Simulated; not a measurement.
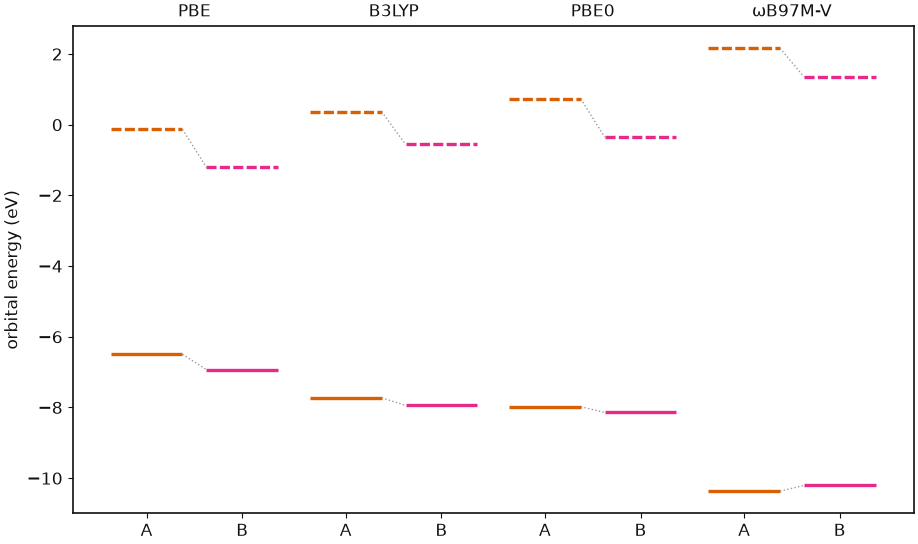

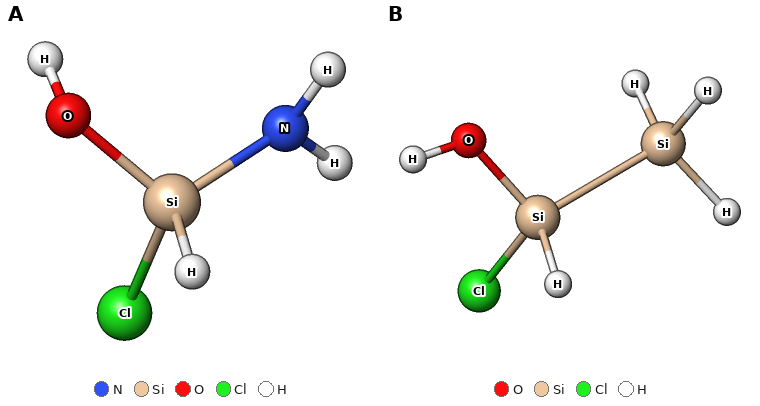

One change: A, SiNH₄OCl (SMILES N[Si@@H](O)Cl), becomes B, Si₂H₅OCl (SMILES O[Si@H]([SiH3])Cl). NH₂ on Si is replaced by SiH₃. HOMO (solid) and LUMO (dashed) computed in def2-TZVPP at PBE0-D4/def2-TZVP geometries, both minima by their frequencies, gas phase. Empty levels above zero depend strongly on the basis.

What does the change do to HOMO and LUMO?

Answer. PBE: the HOMO falls by 0.43 eV, the LUMO falls by 1.08 eV, and the separation goes from 6.37 to 5.72 eV. B3LYP: the HOMO falls by 0.22 eV, the LUMO falls by 0.93 eV, and the separation goes from 8.09 to 7.38 eV. PBE0: the HOMO falls by 0.16 eV, the LUMO falls by 1.08 eV, and the separation goes from 8.71 to 7.79 eV. ωB97M-V: the HOMO rises by 0.16 eV, the LUMO falls by 0.81 eV, and the separation goes from 12.53 to 11.56 eV.

Do the functionals agree on the effect?

Answer. Not on every direction; the HOMO shift lies between −0.43 and 0.16 eV and the LUMO shift between −1.08 and −0.81 eV, while the separations themselves differ by up to 6.2 eV between functionals.
